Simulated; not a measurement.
## Electronic structure of CH8B3NSi in real space

Input file:

```
crystal:
  periodic: [false, false, false]
  atoms:
    - { symbol: B, position_ang: [-1.2649, -2.1761, 1.3865] }
    - { symbol: B, position_ang: [-0.1063, -1.0879, 1.8243] }
    - { symbol: B, position_ang: [0.529, 0.0937, 0.8267] }
    - { symbol: C, position_ang: [0.1535, 0.455, -0.6183] }
    - { symbol: "N", position_ang: [-0.948, -0.1351, -1.1423] }
    - { symbol: Si, position_ang: [0.9687, 1.7892, -1.5485] }
    - { symbol: H, position_ang: [-1.7514, -2.1174, 0.2953] }
    - { symbol: H, position_ang: [-1.6607, -2.916, 2.1443] }
    - { symbol: H, position_ang: [0.3448, -1.1832, 2.9559] }
    - { symbol: H, position_ang: [1.4659, 0.7088, 1.3164] }
    - { symbol: H, position_ang: [-1.3022, 0.1124, -2.0457] }
    - { symbol: H, position_ang: [0.3992, 3.0865, -1.1966] }
    - { symbol: H, position_ang: [1.18028, 0.30398, -0.95148] }
    - { symbol: H, position_ang: [0.8161, 1.5447, -2.9749] }
basis:
  gaussian: { orbitals: "6-31G" }
hamiltonian:
  xc: pbe0
relax:
  f_tol: 0.02
  max_steps: 50
output:
  orbitals: {}
```

Run with:

```sh
dft run input.yaml --threads 1 --pin off --max-ram 2048MiB --backend cpu --events-out ev --progress --plain --runs-dir out
```

The fields are those of the relaxed geometry.

Computed with an electronic-structure code, RKS PBE0/6-31G.

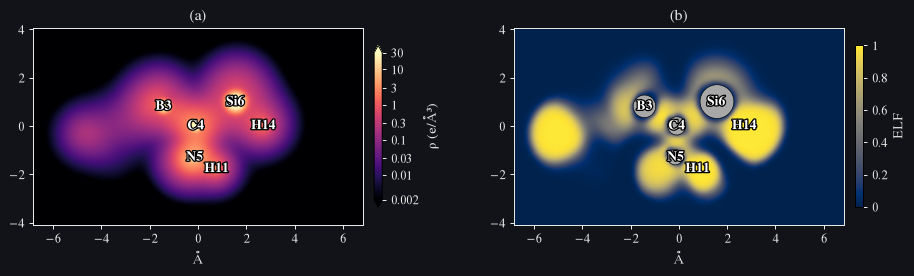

Figure 1. (a) electron density; (b) electron localisation function on the plane of atoms N5, C4 and Si6. Grey discs cover the atomic cores in the ELF map.

> What does the map show?

- Atoms in the plane: B, C, N, Si and H.
- C–N (1.30 Å): ρ is about 2.5 e/Å³ halfway; the ELF peaks at about 0.90 between the atoms, as expected for a covalent bond.
- C–B (1.56 Å): ρ is about 1.4 e/Å³ halfway; the ELF peaks at about 1 between the atoms; localised, covalent bonding.
- C–Si (1.95 Å): ρ is about 0.76 e/Å³ halfway; the ELF peaks at about 0.95 between the atoms; a shared electron pair.
- N–H (1.03 Å): ρ is about 2.6 e/Å³ halfway; the ELF climbs to about 1 towards the hydrogen, as it does in any bond to H: a covalent bond by its length.
- Si–H (1.51 Å): ρ is about 0.65 e/Å³ halfway; the ELF climbs to about 1 towards the hydrogen.
- The ELF also peaks beside N5, away from the bonds: lone-pair regions.

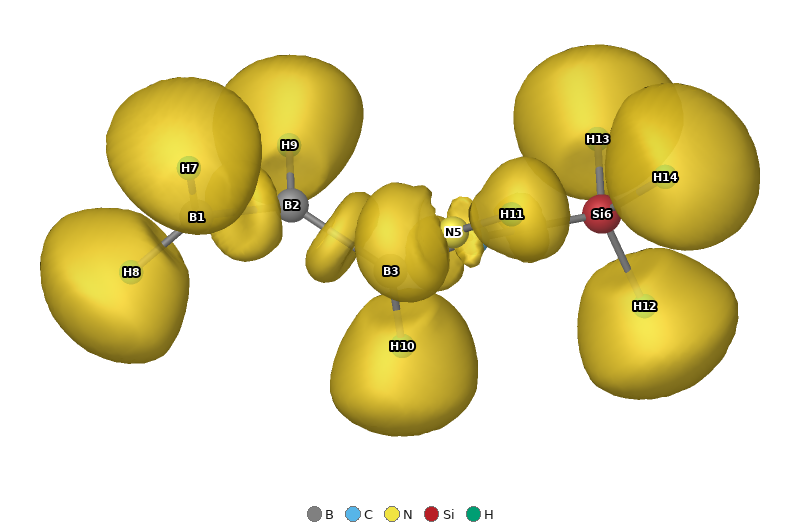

Figure 2. Isosurface of the electron localisation function at 0.85 (yellow), seen from one side. Core shells and regions of very low density are left out.

> Where are the electrons localised?

The surface consists of two regions between bonded B–B atoms (shared pairs), one region between bonded B–C atoms (shared pairs), one region between bonded C–N atoms (shared pairs), one region between bonded C–Si atoms (shared pairs), eight regions around hydrogen nuclei and one lobe on N, pointing away from the bonds (lone pairs).

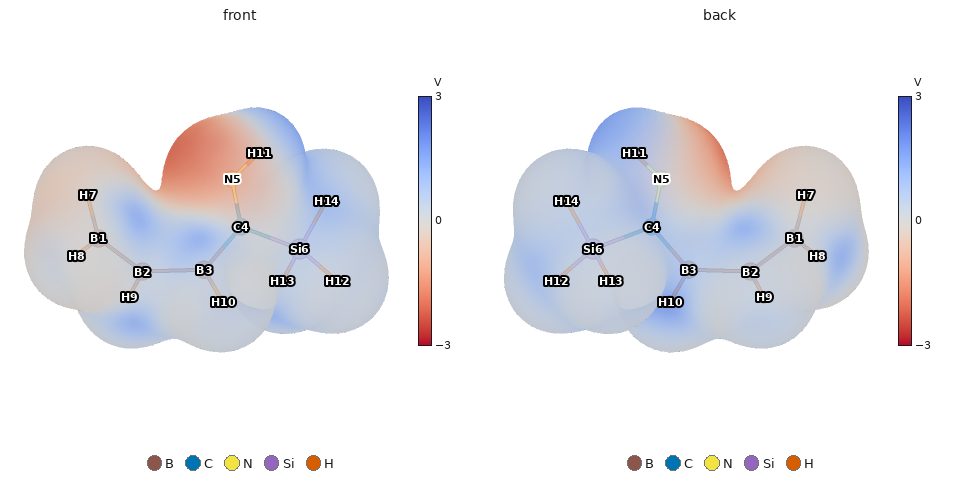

Figure 3. The molecular electrostatic potential painted on the density surface at 0.002 e/bohr³, seen from the front and from behind; red is negative and blue positive.

> Where is the surface potential most negative and most positive?

The most negative region (about −2.1 V) lies over N5, the most positive (about +1.7 V) over B3 and Si6. N5 is a likely acceptor of a hydrogen bond.

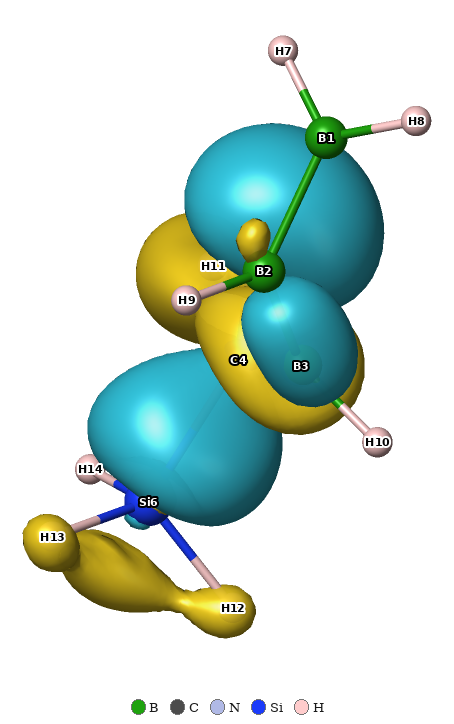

Figure 4. The HOMO at ±0.1 Å⁻³ᐟ² (yellow and cyan are the two phases), seen at an oblique angle.

> Describe this orbital and give its energy.

Its weight (Hirshfeld) is mainly on N5 (about 50 %), C4 (about 15 %), Si6 (about 15 %), B3 (about 5 %) and H11 (about 5 %). Its energy is −6.63 eV.

Run time: the PBE0/6-31G relaxation behind this (14 atoms in its input) took 4.9 min of wall time on one thread of Arm Neoverse N1, with a peak memory of 0.19 GiB. The host was shared, so the time is rough. The program was a development build.
